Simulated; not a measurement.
# Barriers and T(E) in SiC/Cd, part 3 of 6

Wanted: barrier heights, local density of states and T(E) for SiC/Cd. The semiconductor is SiC zinc blende(111), undoped, with its far face capped by hydrogen, and the metal is Cd hcp(0001), with SiC wurtzite(0001) between them (whole bilayers). After relaxation the nearest pair at the metal is Cd–Si at 3.09 Å, at a slant. The common net has a side of 3.09 Å, which strains the semiconductor by -0.2 %, the layer between by +0.0 % and the metal by +2.0 %, against typed lattice constants near PBE's. The first steps treat the bulk crystals alone.

PBE DFT, plane waves, PAW files (the session's first sound run).

So far: The starting structure; The strained electrode, 6 atoms, electrode SiC zinc blende(111); Layer spacing of the electrode, 2 atoms, electrode Cd hcp(0001).

### 4. Relaxing the interfaces

System of this step: SiC/Cd. The cell holds 20 atoms: 7 C, 7 Si, 5 Cd and 1 H. Its edges and angles: a = 3.090 Å, b = 3.090 Å, c = 44.981 Å, α = 90.0°, β = 90.0°, γ = 120.0°. Vacuum lies along c.

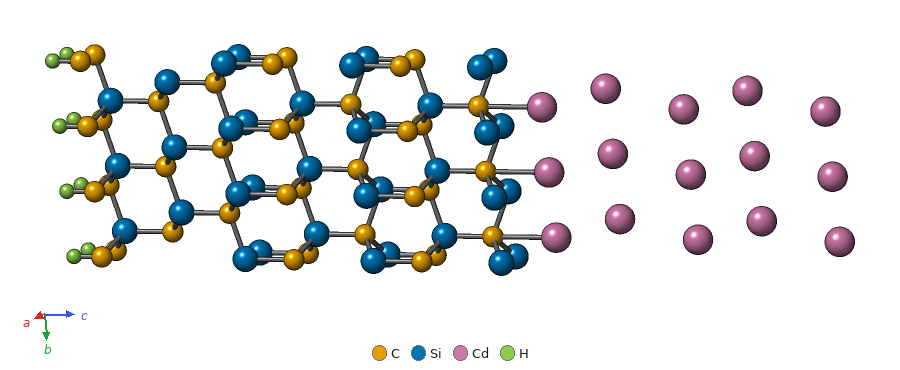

The cell of this step (carbon orange, silicon blue, cadmium pink, hydrogen green). Bonds to atoms that aren't drawn are left out. 1×3×1 cells are drawn. Some periodic images of atoms are drawn too.

The bonds at the contact set its dipole, and with it the barrier heights, so the interface is relaxed first in a short slab. The dipole correction removes the field between the unlike outer faces.

Input file input.yaml:

```yaml
crystal:
  lattice:
    - [3.09, 0.0, 0.0]
    - [-1.545, 2.6760184977, 0.0]
    - [0.0, 0.0, 44.9809183588]
  atoms:
    - { symbol: C, position: [0.0, 0.0, 0.177853194] }
    - { symbol: Si, position: [0.33333333, 0.66666667, 0.1919306523] }
    - { symbol: C, position: [0.33333333, 0.66666667, 0.234163027] }
    - { symbol: Si, position: [0.66666667, 0.33333333, 0.2482404852] }
    - { symbol: C, position: [0.66666667, 0.33333333, 0.29047286] }
    - { symbol: Si, position: [0.0, 0.0, 0.3045503182] }
    - { symbol: C, position: [0.0, 0.0, 0.3472350848] }
    - { symbol: Si, position: [0.33333333, 0.66666667, 0.3610989636] }
    - { symbol: C, position: [0.33333333, 0.66666667, 0.4035923156] }
    - { symbol: Si, position: [0.0, 0.0, 0.4174561944] }
    - { symbol: C, position: [0.0, 0.0, 0.4599495465] }
    - { symbol: Si, position: [0.33333333, 0.66666667, 0.4738134253] }
    - { symbol: C, position: [0.33333333, 0.66666667, 0.5163067773] }
    - { symbol: Si, position: [0.0, 0.0, 0.5301706561] }
    - { symbol: Cd, position: [0.33333333, 0.66666667, 0.5722190453] }
    - { symbol: Cd, position: [0.66666667, 0.33333333, 0.6347009855] }
    - { symbol: Cd, position: [0.33333333, 0.66666667, 0.6971829256] }
    - { symbol: Cd, position: [0.66666667, 0.33333333, 0.7596648658] }
    - { symbol: Cd, position: [0.33333333, 0.66666667, 0.822146806] }
    - { symbol: H, position: [0.0, 0.0, 0.1533983798] }
kpoints:
  mp_grid: { grid: [8, 8, 1] }
scf:
  occupations: { method: fermi_dirac, width: 0.1 }
  max_iter: 150
hamiltonian:
  xc: pbe
efield:
  axis: 3
  dipole_correction: true
relax:
  f_tol: 0.04
  max_steps: 60
output:
  forces: true
```

Command:

```console
dft run input.yaml --threads 4 --pin off --max-ram 16384MiB --backend cpu --events-out ev --progress --plain --runs-dir out
```

Numbers of over 12 decimals in the logs are rounded to 6 here.

Output:

```text
[...]
Crystal: 20 atoms, lattice volume = 371.943 Å³
Basis set: ecut = 420 eV, 7231 PW (Γ), exchange–correlation on 48×48×640 points (8 copies of the dense FFT grid, shifted against one another)
Bands: 99, of which v1, the nominal top of the filled ones, is band 79 counted from 1 (78 counted from 0)
Symmetry: 6 space group operations
[...]
k-points: 10 of 64 (time reversal used)
[...]
SCF iter   1: F=—  HF=-47496.393760 eV  |F-HF|=—  |Δ(HF+E_count)|=         —  Δρ=3.78e-3  dr2=3.02e0  ethr=1.77e-3  p=-0.103 e·Å  D=-5.00e-2 V/Å  ΔV_dip=2.25 eV  dr2_dipole=4.97e-1  V_vac-E_F(+/−)=3.71/1.47 eV  ⟨swp⟩=9.5  Hψ=4839  notcnv=0  defer=25
efield: sawtooth ramp at fractional position 0.9378 (placed from the atoms, in the widest stretch of the axis that holds none; the zero of the levels goes with the place), width 0.1000; the density the first Hamiltonian is built on has a dipole p = -0.103 e·Å; the dipole correction subtracts the counter field D = -5.00e-2 V/Å, which shifts the + side's vacuum level by +2.25 eV against the − side's; the planar-averaged density in the ramp window peaks in size at 9.4e-5 e/Å³
[...]
SCF iter   2: F=—  HF=-47496.345016 eV  |F-HF|=—  |Δ(HF+E_count)|=   4.87e-2  Δρ=3.26e-3  dr2=5.78e-1  ethr=1.77e-3  p=-0.071 e·Å  D=-3.43e-2 V/Å  ΔV_dip=1.54 eV  dr2_dipole=4.20e-1  V_vac-E_F(+/−)=3.82/2.28 eV  ⟨swp⟩=2.2  Hψ=1227  notcnv=0  defer=68
[...]
SCF iter   7: F=-47496.309872 eV  HF=-47496.309898 eV  |F-HF|=2.52e-5  |Δ(HF+E_count)|=   1.57e-5  Δρ=3.22e-5  dr2=2.78e-5  ethr=2.55e-8  p=-0.060 e·Å  D=-2.93e-2 V/Å  ΔV_dip=1.32 eV  dr2_dipole=1.65e-7  V_vac-E_F(+/−)=3.75/2.44 eV  ⟨swp⟩=4.0  Hψ=4252  notcnv=0
WARN: efield: at this solve's end the planar-averaged density reaches 4.29e-5 e/Å³ inside the ramp window [0.9155, 0.0600] (bound 1e-5 e/Å³); the window's nearer edge stands 4.20 Å from this solve's nearest atom along the axis. Its work functions, free energy, forces, stress, dipole, levels and responses can be off, and this figure does not tell by how much. A short vacuum, a low `basis.ecutwfc` or `basis.ecutrho_ratio` and negative occupations (`scf.occupations.method`) can put density there. See the manual's quickstart, § The vacuum guard
SCF 1 converged in 7 iterations: F = -47496.309872 eV  dr2 = 2.78e-5
[...]
relax step   1: F+E_penalty+E_count = -47496.30987235 eV  Δ(F+E_penalty+E_count) = +0.000e0 eV  max|allowed force component| = 3.421e0 eV/Å  Δτ_max = 0.0000 Å  (7 SCF iters, dr2 threshold 4.00e-5 eV, accepted)
[...]
SCF iter   1: F=—  HF=-47496.913498 eV  |F-HF|=—  |Δ(HF+E_count)|=         —  Δρ=3.84e-3  dr2=2.62e-1  ethr=1.68e-4  p=-0.060 e·Å  D=-2.93e-2 V/Å  ΔV_dip=1.32 eV  dr2_dipole=6.32e-2  V_vac-E_F(+/−)=3.78/2.46 eV  ⟨swp⟩=1.2  Hψ=3696  notcnv=0  defer=62
efield: sawtooth ramp at fractional position 0.9378 (handed on by an earlier solve), width 0.1000; the density the first Hamiltonian is built on has a dipole p = -0.060 e·Å; the dipole correction subtracts the counter field D = -2.93e-2 V/Å, which shifts the + side's vacuum level by +1.32 eV against the − side's; the planar-averaged density in the ramp window peaks in size at 4.3e-5 e/Å³
[...]
SCF iter   2: F=—  HF=-47496.909645 eV  |F-HF|=—  |Δ(HF+E_count)|=   3.85e-3  Δρ=2.55e-3  dr2=6.10e-2  ethr=1.67e-4  p=-0.086 e·Å  D=-4.19e-2 V/Å  ΔV_dip=1.88 eV  dr2_dipole=3.91e-3  V_vac-E_F(+/−)=3.73/1.84 eV  ⟨swp⟩=3.2  Hψ=1585  notcnv=0  defer=62
[...]
SCF iter   6: F=-47496.892701 eV  HF=-47496.892708 eV  |F-HF|=7.25e-6  |Δ(HF+E_count)|=   1.85e-5  Δρ=3.21e-5  dr2=1.06e-5  ethr=6.37e-8  p=-0.064 e·Å  D=-3.10e-2 V/Å  ΔV_dip=1.40 eV  dr2_dipole=4.43e-7  V_vac-E_F(+/−)=3.72/2.33 eV  ⟨swp⟩=3.0  Hψ=3745  notcnv=0
[...]
SCF 2 converged in 6 iterations: F = -47496.892701 eV  dr2 = 1.06e-5
relax step   2: F+E_penalty+E_count = -47496.89270116 eV  Δ(F+E_penalty+E_count) = -5.828e-1 eV  max|allowed force component| = 1.551e0 eV/Å  Δτ_max = 0.1949 Å  (6 SCF iters, dr2 threshold 1.00e-4 eV, accepted)
SCF iter   1: F=—  HF=-47497.146500 eV  |F-HF|=—  |Δ(HF+E_count)|=         —  Δρ=3.46e-3  dr2=1.48e-1  ethr=1.87e-3  p=-0.064 e·Å  D=-3.10e-2 V/Å  ΔV_dip=1.40 eV  dr2_dipole=5.12e-2  V_vac-E_F(+/−)=3.76/2.36 eV  ⟨swp⟩=4.2  Hψ=2468  notcnv=0  defer=48
[...]
SCF iter   6: F=-47497.132096 eV  HF=-47497.132101 eV  |F-HF|=5.25e-6  |Δ(HF+E_count)|=   7.17e-6  Δρ=3.39e-5  dr2=1.03e-5  ethr=4.78e-8  p=-0.064 e·Å  D=-3.13e-2 V/Å  ΔV_dip=1.41 eV  dr2_dipole=9.87e-8  V_vac-E_F(+/−)=3.71/2.30 eV  ⟨swp⟩=5.0  Hψ=3112  notcnv=0
[...]
SCF 3 converged in 6 iterations: F = -47497.132096 eV  dr2 = 1.03e-5
[...]
relax step   3: F+E_penalty+E_count = -47497.13209592 eV  Δ(F+E_penalty+E_count) = -2.394e-1 eV  max|allowed force component| = 4.243e-1 eV/Å  Δτ_max = 0.1948 Å  (6 SCF iters, dr2 threshold 1.00e-4 eV, accepted)
[...]
relax step   4: F+E_penalty+E_count = -47497.22167995 eV  Δ(F+E_penalty+E_count) = -8.958e-2 eV  max|allowed force component| = 1.466e-1 eV/Å  Δτ_max = 0.2000 Å  (7 SCF iters, dr2 threshold 1.35e-5 eV, accepted)
[...]
relax step   5: F+E_penalty+E_count = -47497.22414771 eV  Δ(F+E_penalty+E_count) = -2.468e-3 eV  max|allowed force component| = 1.964e-1 eV/Å  Δτ_max = 0.0647 Å  (8 SCF iters, dr2 threshold 1.61e-6 eV, accepted)
[...]
relax step   6: F+E_penalty+E_count = -47497.22581955 eV  Δ(F+E_penalty+E_count) = -1.672e-3 eV  max|allowed force component| = 2.113e-2 eV/Å  Δτ_max = 0.0141 Å  (6 SCF iters, dr2 threshold 4.60e-6 eV, accepted)
[...]
SCF iter   4: F=-47497.225820 eV  HF=-47497.225820 eV  |F-HF|=3.18e-8  |Δ(HF+E_count)|=   4.28e-8  Δρ=1.29e-6  dr2=3.47e-8  ethr=6.37e-11  p=-0.065 e·Å  D=-3.17e-2 V/Å  ΔV_dip=1.43 eV  dr2_dipole=1.01e-9  V_vac-E_F(+/−)=3.81/2.38 eV  ⟨swp⟩=3.6  Hψ=3323  notcnv=0
[...]
SCF 7 converged in 4 iterations: F = -47497.225820 eV  dr2 = 3.47e-8
relax step   7: F+E_penalty+E_count = -47497.22582000 eV  Δ(F+E_penalty+E_count) = -4.504e-7 eV  max|allowed force component| = 2.130e-2 eV/Å  Δτ_max = 0.0000 Å  (4 SCF iters, accepted)
SCF converged after 4 iterations
Free energy (F): -47497.225820 eV
[...]
Internal energy: -47497.150460 eV  (E = F + TS)
E sigma→0 (E₀):  -47497.188140 eV
Entropy (-TS):   -0.075360 eV (-3.768 meV/atom)
Fermi energy:    7.674691 eV
Dipole field:    D = -0.031706 V/Å  (p = -0.065172 e·Å, saw-weighted, corrected)
Work function:   Φ+ = 3.8076 eV   Φ− = 2.3818 eV
Levels:          The Fermi level and band energies are counted from a zero that moves with the ramp; work functions are not
Vacuum region:   at the solve's end the planar-averaged density reaches 2.76e-5 e/Å³ inside the ramp window [0.9155, 0.0600] (bound 1e-5 e/Å³)
[...]
--- Forces (eV/Å), atoms counted from 1 ---
  atom   1  C      0.00000000    -0.00000000     0.00027416
  atom   2  Si    -0.00000000     0.00000000    -0.00698483
  atom   3  C      0.00000000    -0.00000000     0.01522334
  atom   4  Si     0.00000000     0.00000000    -0.01216905
  atom   5  C      0.00000000    -0.00000000     0.02129218
  atom   6  Si    -0.00000000     0.00000000    -0.01396945
  atom   7  C      0.00000000    -0.00000000     0.01478368
  atom   8  Si     0.00000000     0.00000000    -0.00411029
  atom   9  C     -0.00000000     0.00000000    -0.00531800
  atom  10  Si     0.00000000    -0.00000000     0.01013273
  atom  11  C     -0.00000000    -0.00000000    -0.01625108
  atom  12  Si     0.00000000     0.00000000     0.00432369
  atom  13  C      0.00000000     0.00000000    -0.01570163
  atom  14  Si     0.00000000    -0.00000000     0.00764380
  atom  15  Cd     0.00000000     0.00000000     0.00475983
  atom  16  Cd     0.00000000    -0.00000000     0.00140192
  atom  17  Cd     0.00000000     0.00000000    -0.00191907
  atom  18  Cd     0.00000000    -0.00000000    -0.00146973
  atom  19  Cd     0.00000000     0.00000000     0.00090824
  atom  20  H      0.00000000     0.00000000    -0.00293064
  max |Σ_I F_I| component: 8.02e-5 eV/Å
--- Relaxed structure (7 steps of the walk, 7 accepted, 0 SCFs on fresh bases) ---
  F+E_penalty+E_count = -47497.22582000 eV   max|allowed force component| = 2.130e-2 eV/Å
  atoms:
    - { symbol: C, position: [-8.326672674348916e-17, 5.227300072898145e-17, 0.177500] }
    - { symbol: Si, position: [0.333333, 0.666667, 0.190785] }
    - { symbol: C, position: [0.333333, 0.666667, 0.232903] }
    - { symbol: Si, position: [0.666667, 0.333333, 0.247007] }
    - { symbol: C, position: [0.666667, 0.333333, 0.289160] }
    - { symbol: Si, position: [-8.326672674348916e-17, 5.227300072898145e-17, 0.303217] }
    - { symbol: C, position: [-8.326672674348916e-17, 5.227300072898145e-17, 0.345400] }
    - { symbol: Si, position: [0.333333, 0.666667, 0.359540] }
    - { symbol: C, position: [0.333333, 0.666667, 0.401875] }
    - { symbol: Si, position: [-8.326672674348916e-17, 5.227300072898145e-17, 0.415989] }
    - { symbol: C, position: [-8.326672674348916e-17, 5.227300072898145e-17, 0.458340] }
    - { symbol: Si, position: [0.333333, 0.666667, 0.472445] }
    - { symbol: C, position: [0.333333, 0.666667, 0.514995] }
    - { symbol: Si, position: [-8.326672674348916e-17, 5.227300072898145e-17, 0.529612] }
    - { symbol: Cd, position: [0.333333, 0.666667, 0.585729] }
    - { symbol: Cd, position: [0.666667, 0.333333, 0.642809] }
    - { symbol: Cd, position: [0.333333, 0.666667, 0.699638] }
    - { symbol: Cd, position: [0.666667, 0.333333, 0.757372] }
    - { symbol: Cd, position: [0.333333, 0.666667, 0.818913] }
    - { symbol: H, position: [-8.326672674348916e-17, 5.227300072898145e-17, 0.152917] }
```

Elapsed: 43 s, on 4 threads of Arm Neoverse V2, shared host; peak memory 1.1 GiB.

Relaxation path:

```
step  energy less that of the first step (eV)  largest force component (eV/Å)
   1                                   0.0000                          3.4206
   2                                  -0.5828                          1.5515
   3                                  -0.8222                          0.4243
   4                                  -0.9118                          0.1466
   5                                  -0.9143                          0.1964
   6                                  -0.9159                          0.0211
   7                                  -0.9159                          0.0213
```

The run keeps the 6 symmetry operations that it works with, so distortions that break them were not tested.

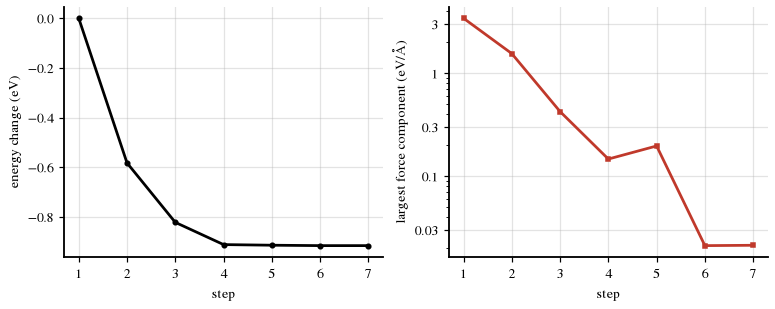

Energy and largest force along the relaxation.

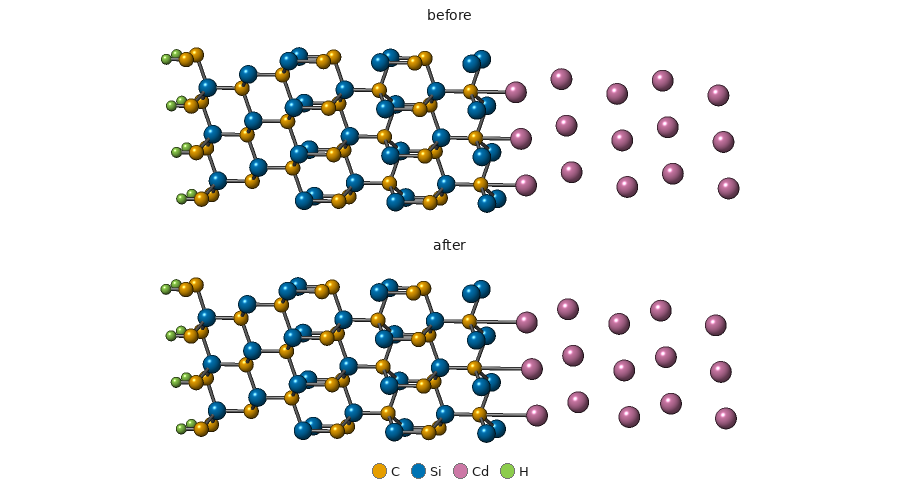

Before and after, at one scale. Bonds to atoms that aren't drawn are left out.

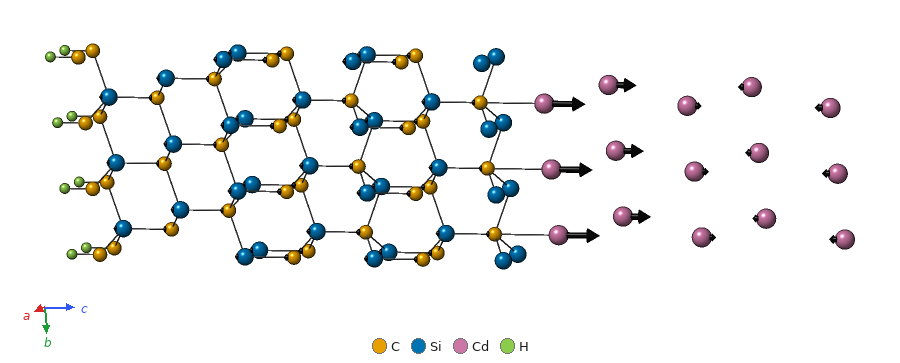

Displacements in the relaxation, exaggerated; the longest in the cell stands for 0.61 Å. Bonds to atoms that aren't drawn are left out. 1×3×1 cells are drawn. Some periodic images of atoms are drawn too.

The atoms that moved most (Å):

```
atom     dx     dy      dz  length
Cd15  0.000  0.000   0.608   0.608
Cd16  0.000  0.000   0.365   0.365
Cd19  0.000  0.000  -0.145   0.145
Cd17  0.000  0.000   0.110   0.110
Cd18  0.000  0.000  -0.103   0.103
  C7  0.000  0.000  -0.083   0.083
  C9  0.000  0.000  -0.077   0.077
 C11  0.000  0.000  -0.072   0.072
```

This step gave:

| Property | Result |
| --- | --- |
| free energy | -47497.2258 eV |
| Fermi energy | 7.675 eV |

The largest force component on a free atom ends at 0.021 eV/Å. At one or more of this run's solves the program warned of density in the dipole ramp over its bound, where dipole, forces and levels can be off.

(Continued in part 4 of 6.)

[Logs are printed without paths, hosts, clocks, repeated set-up lines and the standing remarks that a program may print on its own settings, such as how far it seeks lower states.]

[Hosts, paths, dates, database ids (printed as entryN), source tags and the programs' standing remarks are cut or masked in the printed files.]
